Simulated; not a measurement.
# Geometry relaxation of GdMg3

System: GdMg3 (4 atoms in the cell).
Method: DFT, PBE, plane waves, norm-conserving potentials, spin-orbit coupling.

The structure was built on a prototype by a generator; it need not be a known phase.

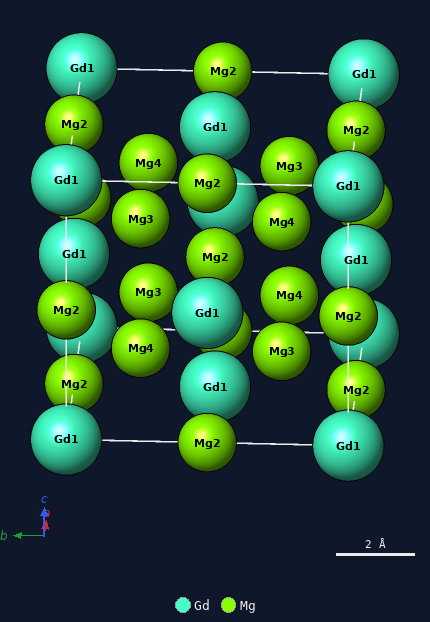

*The input geometry (spheres-only view of the cell 4 times as large as that of the calculation, set on its symmetry axes, seen at an oblique angle; atoms are numbered from 1 in the order of the input). An atom can appear more than once, as a periodic image.*

## The input
```yaml
crystal:
  lattice:
    - [0.0, 3.66714204, 3.66714204]
    - [3.66714204, 0.0, 3.66714204]
    - [3.66714204, 3.66714204, 0.0]
  atoms:
    - { symbol: Gd, position: [0.0, 0.0, 0.0], spin: 7.7, spin_axis: [0, 0, 1] }
    - { symbol: Mg, position: [0.5, 0.5, 0.5] }
    - { symbol: Mg, position: [0.25, 0.25, 0.25] }
    - { symbol: Mg, position: [0.75, 0.75, 0.75] }
kpoints:
  mp_grid: { grid: [8, 8, 8] }
hamiltonian:
  xc: pbe
  pseudopotentials: { kind: nc }
scf:
  occupations: { method: gaussian, width: 0.05 }
  lower_state_search: "off"
output:
  forces: true
  eigenvalues: true
  stress: true
magnetization:
  noncollinear: true
  spin_orbit: true
relax:
  adjacent_minimum: "off"
  f_tol: 0.02
  max_steps: 80
  cell: { stress_tol: 0.05 }
  max_displacement: 0.3
```

Hardware: 8 threads of AMD EPYC (Zen 3), 32 GiB of memory available, shared host.

Launch command:
```bash
dft run input.yaml --threads 8 --pin off --max-ram 14336MiB --backend cpu --events-out ev --progress --plain --runs-dir out
```

## Output
```
Error: inconsistent input (magnetization.spin_orbit, hamiltonian.pseudopotentials.kind): true requires a fully-relativistic hamiltonian.pseudopotentials.kind (nc_fr or paw_fr), or kind: all_electron without datasets and paw, which then solves Dirac's equation on LAPW. paw_fr resolves this project's PAW files (source: dft) by j as it reads them
```

## Outcome

| quantity | value |
| --- | --- |
| outcome | refused by the program |
| space group (tolerance 0.01 Å) | Fm-3m (225) |

## Diagnosis

The program refused the input: “inconsistent input (magnetization.spin_orbit, hamiltonian.pseudopotentials.kind): true requires a fully-relativistic hamiltonian.pseudopotentials.kind (nc_fr or paw_fr), or kind: all_electron without datasets and paw, which then solves Dirac's equation on LAPW …”

The run behind this (4 atoms in its input) lasted 0.04 s of wall time on 8 threads of AMD EPYC 7R43 (Zen 3). The machine was shared with other jobs. The program was a development build.
